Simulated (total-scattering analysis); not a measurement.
# The surroundings of an atom in glassy 58Ta₂O₅–42SiO₂ (mol %)

Glassy 58Ta₂O₅–42SiO₂ (mol %) at 300 K, in a periodic box of 64 atoms; ab initio molecular dynamics, DFT, PBE, plane waves, PAW, Langevin thermostat, no spin, fixed volume, run in the unnamed code. The density is 5.99 g/cm³, the mean pressure 3.4 GPa. All curves are averages over 1.7 ps. That is long enough for bond lengths and angles, too short for slow changes of the network. How it was made: atoms packed at random with minimum distances, then run at 3000, 1860 and 990 K in turn at this level with a cheaper basis. In so few picoseconds a glass can't settle as a real one does; its structure stays closer to the melt's.

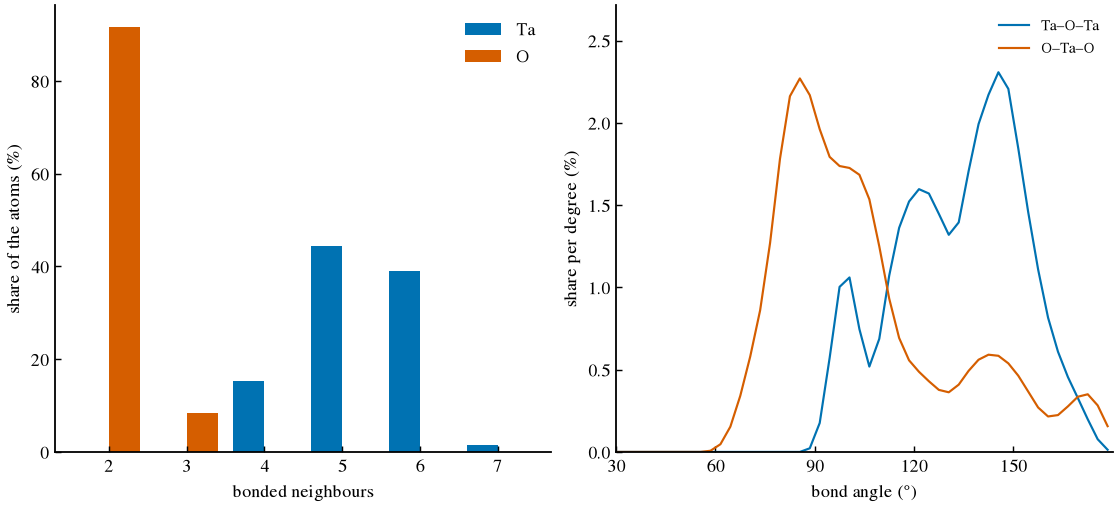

Two atoms count as bonded up to 2.08 Å for Si–O and 2.58 Å for Ta–O, each the first minimum of its pair function. Si has no bars, having too few atoms. 44 % of the Ta atoms have five neighbours (5.27 on average). 92 % of the O atoms have two neighbours (2.08 on average). Four in five Ta–O–Ta angles lie between 101° and 155°. The O–Ta–O angle is most often about 85°.

Unless a measurement is named, the values are calculated.

Measured cost: 6.3 min on 1 × NVIDIA GB200 (shared by up to 3 runs) with 16 threads of Arm Neoverse V2, shared host (unnamed code, dynamics of 1500 steps, PBE, Ta14Si5O45, 64 atoms, k-mesh 1×1×1, cutoff 420 eV).
